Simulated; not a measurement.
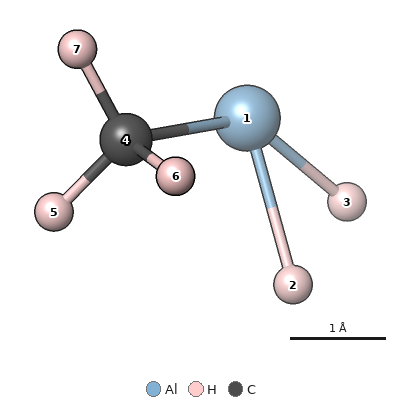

**Figure 1.** The structure as given in the input (ball-and-stick view, seen at a tilt; atoms are numbered from 1 in the order of the input). Sticks mark near contacts.

# Run report: CH5Al, molecular dynamics (part 1 of 3)

CH5Al, computed with RKS LDA/def2-SVP.

It belongs to a series of runs on one base structure; here: dynamics from the highest image of the converged band. Figures and captions count atoms from 1; the log counts them from 0 in places.

### What the program printed
```
Engine: dft, x86_64-unknown-linux-gnu
Functional definition: SPW92
  exchange = slater_x
  correlation = pw_c
641 factors; their error is unknown
mean field evaluation 1: about -7659.6309 eV, gradient 5.8e1 eV
mean field evaluation 2: about -7637.0577 eV, gradient 9.3e1 eV
mean field evaluation 4: about -7668.6595 eV, gradient 1.1e1 eV
mean field evaluation 8: about -7669.4421 eV, gradient 1.3e-1 eV
mean field evaluation 16: about -7669.4145 eV, gradient 5.4e-5 eV
mean field -7669.41448555 eV, -281.8457838280 hartree, gradient 5.4e-5 eV, S^2 0.000000; 0 other end points of the search recorded, 0 dependent functions left out
the calculation of the forces begins
reference -7669.41451750 eV, -281.8457850023 hartree; 12, 12 occupied and 45, 45 virtual orbitals, 641 factors
md step     0: t =     0.00 fs  T =   100.0 K  F+E_penalty+E_count = -7669.41448555 eV  E_kin = 0.064630 eV  conserved = -7669.34985555 eV  (25 SCF iters)
these checks for a lower state are left out or cut short: starts, cluster_reference, orbital_swaps, neighbouring_geometries, increment
641 factors; their error is unknown
mean field -7669.41361427 eV, -281.8457518093 hartree, gradient 1.1e-5 eV, S^2 0.000000; 0 other end points of the search recorded, 0 dependent functions left out
the calculation of the forces begins
reference -7669.41364619 eV, -281.8457529822 hartree; 12, 12 occupied and 45, 45 virtual orbitals, 641 factors
md step     1: t =     0.50 fs  T =    98.7 K  F+E_penalty+E_count = -7669.41361427 eV  E_kin = 0.063776 eV  conserved = -7669.34983779 eV  (29 SCF iters)
[... from here on the SCF iterations and repeated set-up lines of each step are left out, up to the last step ...]
md step     2: t =     1.00 fs  T =    95.1 K  F+E_penalty+E_count = -7669.41127728 eV  E_kin = 0.061481 eV  conserved = -7669.34979645 eV  (29 SCF iters)
md step     3: t =     1.50 fs  T =    90.3 K  F+E_penalty+E_count = -7669.40811808 eV  E_kin = 0.058374 eV  conserved = -7669.34974399 eV  (29 SCF iters)
md step     4: t =     2.00 fs  T =    85.5 K  F+E_penalty+E_count = -7669.40496135 eV  E_kin = 0.055267 eV  conserved = -7669.34969411 eV  (29 SCF iters)
md step     5: t =     2.50 fs  T =    81.9 K  F+E_penalty+E_count = -7669.40259614 eV  E_kin = 0.052938 eV  conserved = -7669.34965831 eV  (29 SCF iters)
md step     6: t =     3.00 fs  T =    80.4 K  F+E_penalty+E_count = -7669.40159212 eV  E_kin = 0.051949 eV  conserved = -7669.34964361 eV  (29 SCF iters)
md step     7: t =     3.50 fs  T =    81.3 K  F+E_penalty+E_count = -7669.40218787 eV  E_kin = 0.052537 eV  conserved = -7669.34965116 eV  (29 SCF iters)
md step     8: t =     4.00 fs  T =    84.5 K  F+E_penalty+E_count = -7669.40427230 eV  E_kin = 0.054596 eV  conserved = -7669.34967613 eV  (29 SCF iters)
md step     9: t =     4.50 fs  T =    89.4 K  F+E_penalty+E_count = -7669.40746249 eV  E_kin = 0.057754 eV  conserved = -7669.34970860 eV  (29 SCF iters)
md step    10: t =     5.00 fs  T =    95.2 K  F+E_penalty+E_count = -7669.41126210 eV  E_kin = 0.061526 eV  conserved = -7669.34973562 eV  (29 SCF iters)
md step    11: t =     5.50 fs  T =   101.4 K  F+E_penalty+E_count = -7669.41526611 eV  E_kin = 0.065522 eV  conserved = -7669.34974456 eV  (29 SCF iters)
md step    12: t =     6.00 fs  T =   107.7 K  F+E_penalty+E_count = -7669.41935776 eV  E_kin = 0.069631 eV  conserved = -7669.34972720 eV  (29 SCF iters)
md step    13: t =     6.50 fs  T =   114.7 K  F+E_penalty+E_count = -7669.42383350 eV  E_kin = 0.074150 eV  conserved = -7669.34968347 eV  (29 SCF iters)
md step    14: t =     7.00 fs  T =   123.4 K  F+E_penalty+E_count = -7669.42939872 eV  E_kin = 0.079776 eV  conserved = -7669.34962298 eV  (28 SCF iters)
md step    15: t =     7.50 fs  T =   135.3 K  F+E_penalty+E_count = -7669.43701404 eV  E_kin = 0.087451 eV  conserved = -7669.34956259 eV  (27 SCF iters)
md step    16: t =     8.00 fs  T =   151.8 K  F+E_penalty+E_count = -7669.44763349 eV  E_kin = 0.098114 eV  conserved = -7669.34951966 eV  (27 SCF iters)
md step    17: t =     8.50 fs  T =   174.0 K  F+E_penalty+E_count = -7669.46193743 eV  E_kin = 0.112433 eV  conserved = -7669.34950416 eV  (26 SCF iters)
md step    18: t =     9.00 fs  T =   202.2 K  F+E_penalty+E_count = -7669.48018140 eV  E_kin = 0.130668 eV  conserved = -7669.34951353 eV  (27 SCF iters)
md step    19: t =     9.50 fs  T =   236.3 K  F+E_penalty+E_count = -7669.50223730 eV  E_kin = 0.152704 eV  conserved = -7669.34953361 eV  (27 SCF iters)
md step    20: t =    10.00 fs  T =   275.8 K  F+E_penalty+E_count = -7669.52781109 eV  E_kin = 0.178266 eV  conserved = -7669.34954555 eV  (26 SCF iters)
md step    21: t =    10.50 fs  T =   320.6 K  F+E_penalty+E_count = -7669.55673599 eV  E_kin = 0.207202 eV  conserved = -7669.34953419 eV  (27 SCF iters)
md step    22: t =    11.00 fs  T =   370.9 K  F+E_penalty+E_count = -7669.58921255 eV  E_kin = 0.239719 eV  conserved = -7669.34949404 eV  (27 SCF iters)
md step    23: t =    11.50 fs  T =   427.8 K  F+E_penalty+E_count = -7669.62590267 eV  E_kin = 0.276472 eV  conserved = -7669.34943071 eV  (27 SCF iters)
md step    24: t =    12.00 fs  T =   492.8 K  F+E_penalty+E_count = -7669.66785231 eV  E_kin = 0.318494 eV  conserved = -7669.34935846 eV  (26 SCF iters)
md step    25: t =    12.50 fs  T =   567.8 K  F+E_penalty+E_count = -7669.71627967 eV  E_kin = 0.366984 eV  conserved = -7669.34929592 eV  (26 SCF iters)
md step    26: t =    13.00 fs  T =   654.5 K  F+E_penalty+E_count = -7669.77229570 eV  E_kin = 0.423035 eV  conserved = -7669.34926067 eV  (26 SCF iters)
md step    27: t =    13.50 fs  T =   754.1 K  F+E_penalty+E_count = -7669.83663179 eV  E_kin = 0.487365 eV  conserved = -7669.34926705 eV  (27 SCF iters)
md step    28: t =    14.00 fs  T =   866.6 K  F+E_penalty+E_count = -7669.90942738 eV  E_kin = 0.560104 eV  conserved = -7669.34932291 eV  (27 SCF iters)
md step    29: t =    14.50 fs  T =   991.3 K  F+E_penalty+E_count = -7669.99011734 eV  E_kin = 0.640688 eV  conserved = -7669.34942888 eV  (27 SCF iters)
md step    30: t =    15.00 fs  T =  1126.2 K  F+E_penalty+E_count = -7670.07743310 eV  E_kin = 0.727855 eV  conserved = -7669.34957822 eV  (28 SCF iters)
md step    31: t =    15.50 fs  T =  1268.4 K  F+E_penalty+E_count = -7670.16951576 eV  E_kin = 0.819758 eV  conserved = -7669.34975793 eV  (28 SCF iters)
md step    32: t =    16.00 fs  T =  1414.5 K  F+E_penalty+E_count = -7670.26412195 eV  E_kin = 0.914172 eV  conserved = -7669.34995039 eV  (28 SCF iters)
md step    33: t =    16.50 fs  T =  1560.8 K  F+E_penalty+E_count = -7670.35888931 eV  E_kin = 1.008752 eV  conserved = -7669.35013698 eV  (27 SCF iters)
md step    34: t =    17.00 fs  T =  1704.0 K  F+E_penalty+E_count = -7670.45160525 eV  E_kin = 1.101303 eV  conserved = -7669.35030260 eV  (28 SCF iters)
md step    35: t =    17.50 fs  T =  1841.2 K  F+E_penalty+E_count = -7670.54041096 eV  E_kin = 1.189972 eV  conserved = -7669.35043915 eV  (27 SCF iters)
md step    36: t =    18.00 fs  T =  1970.2 K  F+E_penalty+E_count = -7670.62388721 eV  E_kin = 1.273339 eV  conserved = -7669.35054868 eV  (26 SCF iters)
md step    37: t =    18.50 fs  T =  2089.4 K  F+E_penalty+E_count = -7670.70099944 eV  E_kin = 1.350360 eV  conserved = -7669.35063912 eV  (25 SCF iters)
md step    38: t =    19.00 fs  T =  2197.5 K  F+E_penalty+E_count = -7670.77095426 eV  E_kin = 1.420235 eV  conserved = -7669.35071895 eV  (27 SCF iters)
md step    39: t =    19.50 fs  T =  2293.5 K  F+E_penalty+E_count = -7670.83305969 eV  E_kin = 1.482269 eV  conserved = -7669.35079068 eV  (25 SCF iters)
md step    40: t =    20.00 fs  T =  2376.3 K  F+E_penalty+E_count = -7670.88668147 eV  E_kin = 1.535833 eV  conserved = -7669.35084881 eV  (25 SCF iters)
md step    41: t =    20.50 fs  T =  2445.4 K  F+E_penalty+E_count = -7670.93132592 eV  E_kin = 1.580443 eV  conserved = -7669.35088333 eV  (25 SCF iters)
md step    42: t =    21.00 fs  T =  2500.3 K  F+E_penalty+E_count = -7670.96680072 eV  E_kin = 1.615916 eV  conserved = -7669.35088493 eV  (26 SCF iters)
md step    43: t =    21.50 fs  T =  2541.4 K  F+E_penalty+E_count = -7670.99336123 eV  E_kin = 1.642510 eV  conserved = -7669.35085152 eV  (26 SCF iters)
md step    44: t =    22.00 fs  T =  2570.0 K  F+E_penalty+E_count = -7671.01175361 eV  E_kin = 1.660964 eV  conserved = -7669.35078914 eV  (26 SCF iters)
md step    45: t =    22.50 fs  T =  2587.7 K  F+E_penalty+E_count = -7671.02313028 eV  E_kin = 1.672420 eV  conserved = -7669.35071052 eV  (26 SCF iters)
md step    46: t =    23.00 fs  T =  2596.7 K  F+E_penalty+E_count = -7671.02886159 eV  E_kin = 1.678231 eV  conserved = -7669.35063107 eV  (26 SCF iters)
md step    47: t =    23.50 fs  T =  2599.0 K  F+E_penalty+E_count = -7671.03030423 eV  E_kin = 1.679740 eV  conserved = -7669.35056425 eV  (26 SCF iters)
md step    48: t =    24.00 fs  T =  2596.4 K  F+E_penalty+E_count = -7671.02859323 eV  E_kin = 1.678074 eV  conserved = -7669.35051907 eV  (26 SCF iters)
md step    49: t =    24.50 fs  T =  2590.1 K  F+E_penalty+E_count = -7671.02450248 eV  E_kin = 1.674004 eV  conserved = -7669.35049863 eV  (26 SCF iters)
md step    50: t =    25.00 fs  T =  2580.7 K  F+E_penalty+E_count = -7671.01839584 eV  E_kin = 1.667896 eV  conserved = -7669.35050027 eV  (26 SCF iters)
md step    51: t =    25.50 fs  T =  2568.1 K  F+E_penalty+E_count = -7671.01026779 eV  E_kin = 1.659751 eV  conserved = -7669.35051726 eV  (26 SCF iters)
md step    52: t =    26.00 fs  T =  2551.9 K  F+E_penalty+E_count = -7670.99985583 eV  E_kin = 1.649316 eV  conserved = -7669.35053962 eV  (26 SCF iters)
md step    53: t =    26.50 fs  T =  2531.7 K  F+E_penalty+E_count = -7670.98680355 eV  E_kin = 1.636248 eV  conserved = -7669.35055603 eV  (26 SCF iters)
md step    54: t =    27.00 fs  T =  2507.0 K  F+E_penalty+E_count = -7670.97084362 eV  E_kin = 1.620288 eV  conserved = -7669.35055592 eV  (26 SCF iters)
md step    55: t =    27.50 fs  T =  2477.8 K  F+E_penalty+E_count = -7670.95196571 eV  E_kin = 1.601433 eV  conserved = -7669.35053250 eV  (26 SCF iters)
md step    56: t =    28.00 fs  T =  2444.7 K  F+E_penalty+E_count = -7670.93052594 eV  E_kin = 1.580041 eV  conserved = -7669.35048486 eV  (26 SCF iters)
md step    57: t =    28.50 fs  T =  2408.9 K  F+E_penalty+E_count = -7670.90726024 eV  E_kin = 1.556841 eV  conserved = -7669.35041962 eV  (24 SCF iters)
md step    58: t =    29.00 fs  T =  2371.7 K  F+E_penalty+E_count = -7670.88317850 eV  E_kin = 1.532828 eV  conserved = -7669.35035035 eV  (26 SCF iters)
md step    59: t =    29.50 fs  T =  2334.9 K  F+E_penalty+E_count = -7670.85935155 eV  E_kin = 1.509058 eV  conserved = -7669.35029389 eV  (26 SCF iters)
md step    60: t =    30.00 fs  T =  2299.8 K  F+E_penalty+E_count = -7670.83664700 eV  E_kin = 1.486382 eV  conserved = -7669.35026508 eV  (26 SCF iters)
md step    61: t =    30.50 fs  T =  2267.1 K  F+E_penalty+E_count = -7670.81549876 eV  E_kin = 1.465228 eV  conserved = -7669.35027102 eV  (26 SCF iters)
md step    62: t =    31.00 fs  T =  2236.6 K  F+E_penalty+E_count = -7670.79579442 eV  E_kin = 1.445486 eV  conserved = -7669.35030868 eV  (26 SCF iters)
md step    63: t =    31.50 fs  T =  2207.3 K  F+E_penalty+E_count = -7670.77691848 eV  E_kin = 1.426552 eV  conserved = -7669.35036678 eV  (26 SCF iters)
md step    64: t =    32.00 fs  T =  2177.8 K  F+E_penalty+E_count = -7670.75792508 eV  E_kin = 1.407495 eV  conserved = -7669.35043031 eV  (26 SCF iters)
md step    65: t =    32.50 fs  T =  2146.5 K  F+E_penalty+E_count = -7670.73776789 eV  E_kin = 1.387282 eV  conserved = -7669.35048607 eV  (26 SCF iters)
md step    66: t =    33.00 fs  T =  2112.0 K  F+E_penalty+E_count = -7670.71550438 eV  E_kin = 1.364978 eV  conserved = -7669.35052623 eV  (27 SCF iters)
md step    67: t =    33.50 fs  T =  2073.1 K  F+E_penalty+E_count = -7670.69042213 eV  E_kin = 1.339874 eV  conserved = -7669.35054837 eV  (26 SCF iters)
md step    68: t =    34.00 fs  T =  2029.3 K  F+E_penalty+E_count = -7670.66208138 eV  E_kin = 1.311528 eV  conserved = -7669.35055327 eV  (27 SCF iters)
md step    69: t =    34.50 fs  T =  1980.1 K  F+E_penalty+E_count = -7670.63030151 eV  E_kin = 1.279758 eV  conserved = -7669.35054328 eV  (26 SCF iters)
md step    70: t =    35.00 fs  T =  1925.7 K  F+E_penalty+E_count = -7670.59512862 eV  E_kin = 1.244610 eV  conserved = -7669.35051911 eV  (26 SCF iters)
md step    71: t =    35.50 fs  T =  1866.5 K  F+E_penalty+E_count = -7670.55682677 eV  E_kin = 1.206348 eV  conserved = -7669.35047849 eV  (26 SCF iters)
md step    72: t =    36.00 fs  T =  1803.3 K  F+E_penalty+E_count = -7670.51591434 eV  E_kin = 1.165498 eV  conserved = -7669.35041635 eV  (26 SCF iters)
md step    73: t =    36.50 fs  T =  1737.5 K  F+E_penalty+E_count = -7670.47324477 eV  E_kin = 1.122918 eV  conserved = -7669.35032645 eV  (26 SCF iters)
md step    74: t =    37.00 fs  T =  1670.9 K  F+E_penalty+E_count = -7670.43011036 eV  E_kin = 1.079907 eV  conserved = -7669.35020307 eV  (26 SCF iters)
md step    75: t =    37.50 fs  T =  1606.5 K  F+E_penalty+E_count = -7670.38833356 eV  E_kin = 1.038289 eV  conserved = -7669.35004438 eV  (25 SCF iters)
md step    76: t =    38.00 fs  T =  1548.0 K  F+E_penalty+E_count = -7670.35029724 eV  E_kin = 1.000441 eV  conserved = -7669.34985578 eV  (24 SCF iters)
md step    77: t =    38.50 fs  T =  1499.6 K  F+E_penalty+E_count = -7670.31886730 eV  E_kin = 0.969217 eV  conserved = -7669.34965020 eV  (25 SCF iters)
md step    78: t =    39.00 fs  T =  1466.4 K  F+E_penalty+E_count = -7670.29718467 eV  E_kin = 0.947735 eV  conserved = -7669.34945011 eV  (25 SCF iters)
md step    79: t =    39.50 fs  T =  1452.9 K  F+E_penalty+E_count = -7670.28832203 eV  E_kin = 0.939038 eV  conserved = -7669.34928354 eV  (25 SCF iters)
md step    80: t =    40.00 fs  T =  1463.2 K  F+E_penalty+E_count = -7670.29485135 eV  E_kin = 0.945672 eV  conserved = -7669.34917939 eV  (25 SCF iters)
md step    81: t =    40.50 fs  T =  1499.7 K  F+E_penalty+E_count = -7670.31839562 eV  E_kin = 0.969232 eV  conserved = -7669.34916355 eV  (25 SCF iters)
md step    82: t =    41.00 fs  T =  1562.7 K  F+E_penalty+E_count = -7670.35924909 eV  E_kin = 1.009999 eV  conserved = -7669.34925051 eV  (25 SCF iters)
md step    83: t =    41.50 fs  T =  1650.5 K  F+E_penalty+E_count = -7670.41616554 eV  E_kin = 1.066727 eV  conserved = -7669.34943891 eV  (25 SCF iters)
md step    84: t =    42.00 fs  T =  1758.7 K  F+E_penalty+E_count = -7670.48638192 eV  E_kin = 1.136670 eV  conserved = -7669.34971218 eV  (25 SCF iters)
md step    85: t =    42.50 fs  T =  1881.2 K  F+E_penalty+E_count = -7670.56589013 eV  E_kin = 1.215851 eV  conserved = -7669.35003911 eV  (25 SCF iters)
md step    86: t =    43.00 fs  T =  2010.7 K  F+E_penalty+E_count = -7670.64992244 eV  E_kin = 1.299542 eV  conserved = -7669.35038012 eV  (25 SCF iters)
md step    87: t =    43.50 fs  T =  2139.7 K  F+E_penalty+E_count = -7670.73355348 eV  E_kin = 1.382857 eV  conserved = -7669.35069649 eV  (25 SCF iters)
md step    88: t =    44.00 fs  T =  2261.1 K  F+E_penalty+E_count = -7670.81228736 eV  E_kin = 1.461330 eV  conserved = -7669.35095742 eV  (25 SCF iters)
md step    89: t =    44.50 fs  T =  2369.4 K  F+E_penalty+E_count = -7670.88251054 eV  E_kin = 1.531365 eV  conserved = -7669.35114583 eV  (25 SCF iters)
md step    90: t =    45.00 fs  T =  2460.9 K  F+E_penalty+E_count = -7670.94173610 eV  E_kin = 1.590478 eV  conserved = -7669.35125808 eV  (25 SCF iters)
md step    91: t =    45.50 fs  T =  2533.4 K  F+E_penalty+E_count = -7670.98863098 eV  E_kin = 1.637326 eV  conserved = -7669.35130462 eV  (25 SCF iters)
md step    92: t =    46.00 fs  T =  2586.3 K  F+E_penalty+E_count = -7671.02284088 eV  E_kin = 1.671537 eV  conserved = -7669.35130435 eV  (25 SCF iters)
md step    93: t =    46.50 fs  T =  2620.2 K  F+E_penalty+E_count = -7671.04469211 eV  E_kin = 1.693416 eV  conserved = -7669.35127603 eV  (25 SCF iters)
md step    94: t =    47.00 fs  T =  2636.0 K  F+E_penalty+E_count = -7671.05488230 eV  E_kin = 1.703646 eV  conserved = -7669.35123649 eV  (25 SCF iters)
md step    95: t =    47.50 fs  T =  2635.0 K  F+E_penalty+E_count = -7671.05420457 eV  E_kin = 1.703004 eV  conserved = -7669.35120098 eV  (25 SCF iters)
md step    96: t =    48.00 fs  T =  2618.2 K  F+E_penalty+E_count = -7671.04332222 eV  E_kin = 1.692145 eV  conserved = -7669.35117713 eV  (25 SCF iters)
md step    97: t =    48.50 fs  T =  2586.2 K  F+E_penalty+E_count = -7671.02265655 eV  E_kin = 1.671492 eV  conserved = -7669.35116453 eV  (24 SCF iters)
md step    98: t =    49.00 fs  T =  2539.4 K  F+E_penalty+E_count = -7670.99240150 eV  E_kin = 1.641245 eV  conserved = -7669.35115674 eV  (24 SCF iters)
```

Run time: the LDA/def2-SVP dynamics run behind this (7 atoms in its input) needed 2 min of wall time on one thread of Intel Xeon Platinum 8488C (Sapphire Rapids), with a peak memory of 0.11 GiB. The command was `dft run input.yaml --threads 1 --pin off --max-ram 2048MiB --backend cpu --events-out ev --progress --plain --runs-dir out`. The host was shared, so the time is rough. The program was a development build.
